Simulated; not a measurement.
## Geometry relaxation of TaHF₅

- system: TaHF₅, multiplicity 2
- method: UKS PBE/def2-SVP

The input holds or restrains some coordinates. It belongs to a series of runs on one base structure; here: pulled along the bonds that form and break, towards end B. Figures and captions count atoms from 1; the log counts them from 0 in places.

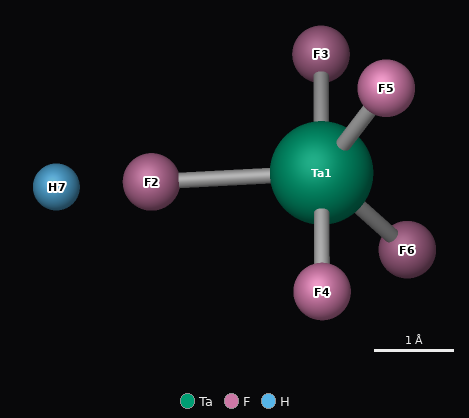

Fig. 1: The starting structure (ball-and-stick view, seen at a tilt; atoms are numbered from 1 in the order of the input). Sticks mark near contacts. Bond lengths as drawn: F–Ta 1.93 to 2.18 Å.

**Input**
```yaml
crystal:
  periodic: [false, false, false]
  atoms:
    - { symbol: Ta, position_ang: [0.0, 0.0, 0.0] }
    - { symbol: F, position_ang: [2.18, 0.0, 0.0] }
    - { symbol: F, position_ang: [0.0, 0.0, 1.93] }
    - { symbol: F, position_ang: [0.0, 0.0, -1.93] }
    - { symbol: F, position_ang: [-0.965, 1.6714, 0.0] }
    - { symbol: F, position_ang: [-0.965, -1.6714, 0.0] }
    - { symbol: H, position_ang: [3.4, 0.0, 0.0] }
magnetization:
  spin_polarized: true
  initial_magnetization: 1
basis:
  gaussian: { orbitals: def2-SVP }
hamiltonian:
  xc: pbe
relax:
  f_tol: 0.15
  max_steps: 25
  restrain:
    - { distance: [1, 6], at: 0.92, k: 30.0 }
    - { distance: [0, 1], at: 3.13, k: 30.0 }
```

Hardware: 4 threads of Arm Neoverse V2, 24 GiB of memory available, shared host.

Launch command:
```bash
dft run input.yaml --threads 4 --pin off --max-ram 5120MiB --backend cpu --events-out ev --progress --plain --runs-dir out
```

**The program's output**
```
The last accepted step is kept in [file] (removed where the run ends without a failure and the disk answers)
Engine: dft, aarch64-unknown-linux-gnu
Functional definition: PBE
  parameter kappa = 0.804
  parameter beta = 0.06672455060314922
  exchange = pbe_x(kappa = kappa, mu = beta*pi^2/3)
  correlation = pbe_c(beta = beta)
1102 factors; their error is unknown
mean field evaluation 1: about -15126.7425 eV, gradient 5.1e1 eV
mean field evaluation 2: about -14985.0846 eV, gradient 2.1e2 eV
mean field evaluation 4: about -15134.2082 eV, gradient 1.5e1 eV
mean field evaluation 8: about -15135.6416 eV, gradient 1.1e-1 eV
mean field evaluation 16: about -15135.5752 eV, gradient 1.2e-3 eV
mean field evaluation 32: about -15133.9434 eV, gradient 3.8e-2 eV
mean field evaluation 64: about -15133.4288 eV, gradient 5.5e-1 eV
mean field -15135.57520364 eV, -556.2221294725 hartree, gradient 2.7e-5 eV, S^2 0.755240; 10 other end points of the search recorded, 0 dependent functions left out
the calculation of the forces begins
reference -15135.57527009 eV, -556.2221319145 hartree; 30, 29 occupied and 77, 78 virtual orbitals, 1102 factors
relax step   1: F+E_penalty+E_count = -15135.57520364 eV  Δ(F+E_penalty+E_count) = +0.000e0 eV  max|allowed force component| = 1.748e0 eV/Å  E_restraint = 14.88750000 eV  max|allowed force component, restraints' pulls added| = 3.700e1 eV/Å  Δτ_max = 0.0000 Å  (261 SCF iters, accepted)
  distance F 1 - H 6 = 1.2200 Å
  distance Ta 0 - F 1 = 2.1800 Å
these checks for a lower state are left out or cut short: starts, cluster_reference, orbital_swaps, neighbouring_geometries, increment
1102 factors; their error is unknown
mean field evaluation 96: about -15136.1020 eV, gradient 7.2e-4 eV
mean field -15136.10195315 eV, -556.2414871598 hartree, gradient 1.9e-5 eV, S^2 0.752268; 0 other end points of the search recorded, 0 dependent functions left out
the calculation of the forces begins
reference -15136.10201857 eV, -556.2414895639 hartree; 30, 29 occupied and 77, 78 virtual orbitals, 1102 factors
relax step   2: F+E_penalty+E_count = -15136.10195315 eV  Δ(F+E_penalty+E_count) = -5.267e-1 eV  max|allowed force component| = 2.956e0 eV/Å  E_restraint = 4.96341678 eV  max|allowed force component, restraints' pulls added| = 2.358e1 eV/Å  Δτ_max = 0.1950 Å  (47 SCF iters, accepted)
  distance F 1 - H 6 = 1.0463 Å
  distance Ta 0 - F 1 = 2.5688 Å
these checks for a lower state are left out or cut short: starts, cluster_reference, orbital_swaps, neighbouring_geometries, increment
1102 factors; their error is unknown
mean field -15135.92632591 eV, -556.2350329780 hartree, gradient 2.1e-5 eV, S^2 0.751846; 0 other end points of the search recorded, 0 dependent functions left out
the calculation of the forces begins
reference -15135.92639125 eV, -556.2350353792 hartree; 30, 29 occupied and 77, 78 virtual orbitals, 1102 factors
relax step   3: F+E_penalty+E_count = -15135.92632591 eV  Δ(F+E_penalty+E_count) = +1.756e-1 eV  max|allowed force component| = 9.393e0 eV/Å  E_restraint = 0.82093487 eV  max|allowed force component, restraints' pulls added| = 1.226e1 eV/Å  Δτ_max = 0.1949 Å  (38 SCF iters, accepted)
  distance F 1 - H 6 = 0.8246 Å
  distance Ta 0 - F 1 = 2.9164 Å
these checks for a lower state are left out or cut short: starts, cluster_reference, orbital_swaps, neighbouring_geometries, increment
1102 factors; their error is unknown
mean field -15136.56251527 eV, -556.2584125056 hartree, gradient 1.4e-5 eV, S^2 0.751762; 0 other end points of the search recorded, 0 dependent functions left out
the calculation of the forces begins
reference -15136.56258015 eV, -556.2584148898 hartree; 30, 29 occupied and 77, 78 virtual orbitals, 1102 factors
relax step   4: F+E_penalty+E_count = -15136.56251527 eV  Δ(F+E_penalty+E_count) = -6.362e-1 eV  max|allowed force component| = 3.900e-1 eV/Å  E_restraint = 0.00946952 eV  max|allowed force component, restraints' pulls added| = 1.249e0 eV/Å  Δτ_max = 0.1966 Å  (37 SCF iters, accepted)
  distance F 1 - H 6 = 0.9431 Å
  distance Ta 0 - F 1 = 3.1201 Å
these checks for a lower state are left out or cut short: starts, cluster_reference, orbital_swaps, neighbouring_geometries, increment
1102 factors; their error is unknown
mean field -15136.58155782 eV, -556.2591123065 hartree, gradient 1.3e-5 eV, S^2 0.751464; 0 other end points of the search recorded, 0 dependent functions left out
the calculation of the forces begins
reference -15136.58162239 eV, -556.2591146795 hartree; 30, 29 occupied and 77, 78 virtual orbitals, 1102 factors
relax step   5: F+E_penalty+E_count = -15136.58155782 eV  Δ(F+E_penalty+E_count) = -1.904e-2 eV  max|allowed force component| = 2.357e-1 eV/Å  E_restraint = 0.00491739 eV  max|allowed force component, restraints' pulls added| = 7.099e-1 eV/Å  Δτ_max = 0.1599 Å  (37 SCF iters, accepted)
  distance F 1 - H 6 = 0.9368 Å
  distance Ta 0 - F 1 = 3.1232 Å
these checks for a lower state are left out or cut short: starts, cluster_reference, orbital_swaps, neighbouring_geometries, increment
1102 factors; their error is unknown
mean field evaluation 128: about -15136.5907 eV, gradient 2.3e-1 eV
mean field -15136.59159085 eV, -556.2594810134 hartree, gradient 2.1e-5 eV, S^2 0.751575; 0 other end points of the search recorded, 0 dependent functions left out
the calculation of the forces begins
reference -15136.59165567 eV, -556.2594833955 hartree; 30, 29 occupied and 77, 78 virtual orbitals, 1102 factors
relax step   6: F+E_penalty+E_count = -15136.59159085 eV  Δ(F+E_penalty+E_count) = -1.003e-2 eV  max|allowed force component| = 3.461e-1 eV/Å  E_restraint = 0.00187014 eV  max|allowed force component, restraints' pulls added| = 8.018e-2 eV/Å  Δτ_max = 0.0656 Å  (33 SCF iters, accepted)
  distance F 1 - H 6 = 0.9309 Å
  distance Ta 0 - F 1 = 3.1278 Å
```

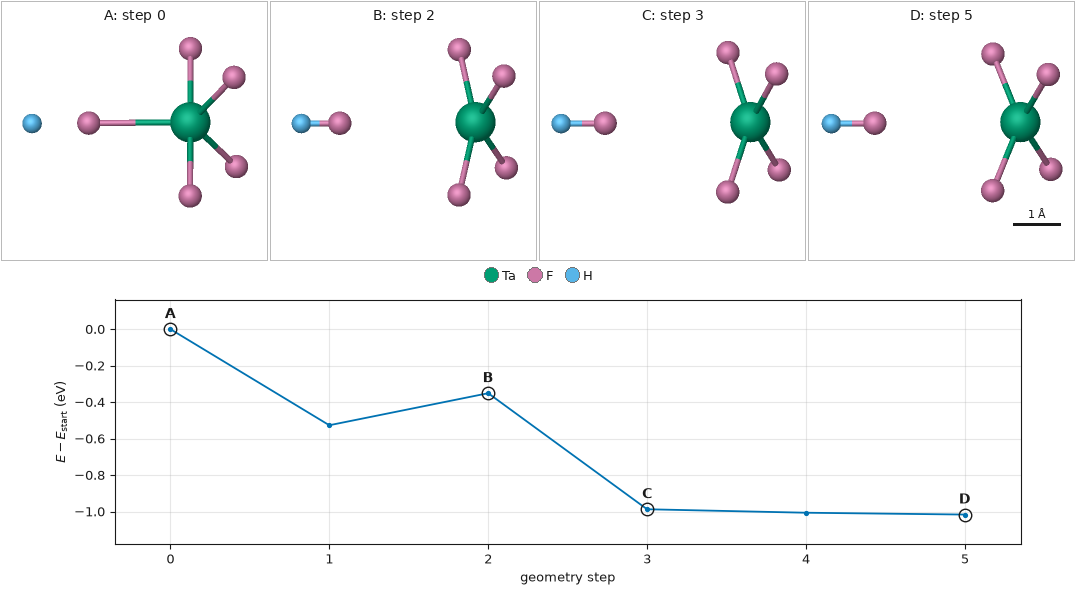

Fig. 2: Frames of the restrained relaxation (ball-and-stick view, seen at a tilt) above the curves, on which the letters mark them (the first geometry is step 0 here and step 1 in the log).

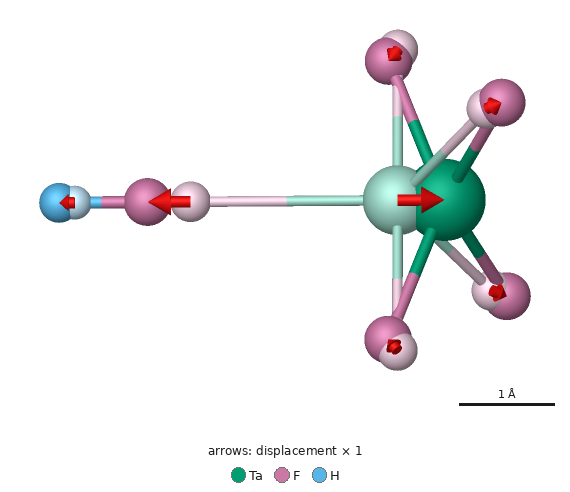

Fig. 3: Start (faint) and end (solid) with the displacements as red arrows, at true length (ball-and-stick view, seen at a tilt). The two geometries are laid on each other by the best rigid fit. After 5 geometry steps the energy has fallen by 1.016 eV. The largest force component goes from 1.7 to 0.35 eV/Å. Ta1 moves most after the best rigid fit: 0.49 Å. Largest moves by element: Ta 0.49 Å, F 0.45 Å, H 0.16 Å. Among the contacts that change: Ta1–F2 2.180 → 3.128 Å, F2–H7 1.220 → 0.931 Å, Ta1–F3 1.930 → 1.885 Å. New bonds form: F2–H7 (1.22 → 0.93 Å). Bonds break: Ta1–F2 (2.18 → 3.13 Å). Among the angles that change: F3–Ta1–F4 180.0° → 143.4°, F5–Ta1–F6 120.0° → 141.1°, F3–Ta1–F5 90.0° → 96.0°. (Atoms are counted from 1 in the order of the input.)

```
1102 factors; their error is unknown
mean field -15136.59159085 eV, -556.2594810134 hartree, gradient 2.2e-5 eV, S^2 0.751575; 1 other end points of the search recorded, 0 dependent functions left out
the calculation of the forces begins
reference -15136.59165567 eV, -556.2594833955 hartree; 30, 29 occupied and 77, 78 virtual orbitals, 1102 factors
Total energy: -15136.59165567 eV, -556.2594833955 hartree
Atom 0 at    -0.494922    -0.000164     0.000042 Å, force     0.088600     0.000806    -0.000844 eV/Å
Atom 1 at     2.632845     0.004169    -0.001568 Å, force    -0.346124     0.002663    -0.001404 eV/Å
Atom 2 at     0.096951    -0.000187     1.790140 Å, force    -0.000981    -0.000221    -0.042936 eV/Å
Atom 3 at     0.096701    -0.000187    -1.790145 Å, force    -0.001400    -0.000219     0.043691 eV/Å
Atom 4 at    -1.122718     1.778319     0.000092 Å, force     0.005934    -0.026151     0.000050 eV/Å
Atom 5 at    -1.122609    -1.778693     0.000092 Å, force     0.005933     0.025734     0.000050 eV/Å
Atom 6 at     3.563752    -0.003256     0.001347 Å, force     0.248039    -0.002611     0.001392 eV/Å
Dipole moment:     0.568748    -0.002699     0.001049 e Å
```

**Trajectory as extended XYZ (Å, eV, eV/Å), 6 frames, from step=1 to step=6**
```
7
Properties=species:S:1:pos:R:3:forces:R:3 step=1 energy=-15135.57520
Ta    0.0000    0.0000    0.0000   -1.7481   0.0000   0.0000
F     2.1800    0.0000    0.0000   -0.5002   0.0000   0.0000
F     0.0000    0.0000    1.9300    0.3011   0.0000  -1.0570
F     0.0000    0.0000   -1.9300    0.3011   0.0000   1.0570
F    -0.9650    1.6714    0.0000    1.0128  -1.2564   0.0000
F    -0.9650   -1.6714    0.0000    1.0128   1.2564   0.0000
H     3.4000    0.0000    0.0000   -0.3796   0.0000   0.0000
7
Properties=species:S:1:pos:R:3:forces:R:3 step=2 energy=-15136.10195
Ta   -0.1950    0.0000    0.0000   -0.3470   0.0000   0.0000
F     2.3738    0.0000    0.0000    2.9562   0.0000   0.0000
F    -0.0021    0.0000    1.9173    0.2598   0.0000  -0.8085
F    -0.0021    0.0000   -1.9173    0.2598   0.0000   0.8085
F    -0.9724    1.6812    0.0000   -0.1232   0.9325   0.0000
F    -0.9724   -1.6812    0.0000   -0.1232  -0.9325   0.0000
H     3.4201    0.0000    0.0000   -2.8823   0.0000   0.0000
7
Properties=species:S:1:pos:R:3:forces:R:3 step=3 energy=-15135.92633
Ta   -0.3477    0.0000    0.0000    0.9787   0.0000   0.0000
F     2.5687    0.0000    0.0000   -9.3678   0.0000   0.0000
F     0.0029    0.0000    1.9043    0.0531   0.0000  -1.1492
F     0.0029    0.0000   -1.9043    0.0531   0.0000   1.1492
F    -0.9850    1.7193    0.0000   -0.5549   1.5654   0.0000
F    -0.9850   -1.7193    0.0000   -0.5549  -1.5654   0.0000
H     3.3933    0.0000    0.0000    9.3926   0.0000   0.0000
7
Properties=species:S:1:pos:R:3:forces:R:3 step=4 energy=-15136.56251
Ta   -0.4733    0.0000    0.0000   -0.2246   0.0000   0.0000
F     2.6468    0.0000    0.0000    0.2584   0.0000   0.0000
F     0.0098    0.0000    1.8270    0.1429   0.0000  -0.1482
F     0.0098    0.0000   -1.8270    0.1429   0.0000   0.1482
F    -1.0666    1.7994    0.0000    0.0352  -0.3125   0.0000
F    -1.0666   -1.7994    0.0000    0.0352   0.3125   0.0000
H     3.5899    0.0000    0.0000   -0.3900   0.0000   0.0000
7
Properties=species:S:1:pos:R:3:forces:R:3 step=5 energy=-15136.58156
Ta   -0.5031   -0.0001    0.0000    0.2357   0.0005  -0.0004
F     2.6201    0.0017   -0.0005    0.0017   0.0000  -0.0001
F     0.1567   -0.0001    1.7638   -0.1132  -0.0001   0.0459
F     0.1568   -0.0001   -1.7638   -0.1135  -0.0001  -0.0455
F    -1.1687    1.7605    0.0000    0.0325   0.1277   0.0000
F    -1.1687   -1.7607    0.0000    0.0325  -0.1280   0.0000
H     3.5569   -0.0014    0.0004   -0.0756   0.0000   0.0001
7
Properties=species:S:1:pos:R:3:forces:R:3 step=6 energy=-15136.59159
Ta   -0.4949   -0.0002    0.0000    0.0886   0.0008  -0.0008
F     2.6328    0.0042   -0.0016   -0.3461   0.0027  -0.0014
F     0.0970   -0.0002    1.7901   -0.0010  -0.0002  -0.0429
F     0.0967   -0.0002   -1.7901   -0.0014  -0.0002   0.0437
F    -1.1227    1.7783    0.0001    0.0059  -0.0262   0.0001
F    -1.1226   -1.7787    0.0001    0.0059   0.0257   0.0001
H     3.5638   -0.0033    0.0013    0.2480  -0.0026   0.0014
```

**Results in brief**

| quantity | value |
| --- | --- |
| outcome | converged under the restraints of the input |
| total energy | −15136.5917 eV |
| mean-field energy | −15136.5917 eV |
| ⟨S²⟩ | 0.752 |
| largest force (length of the vector) at the end, held atoms and coordinates included | 0.346 eV/Å |
| wall time | 20 s (CPU time 78 s) |
| peak memory | 0.26 GiB |
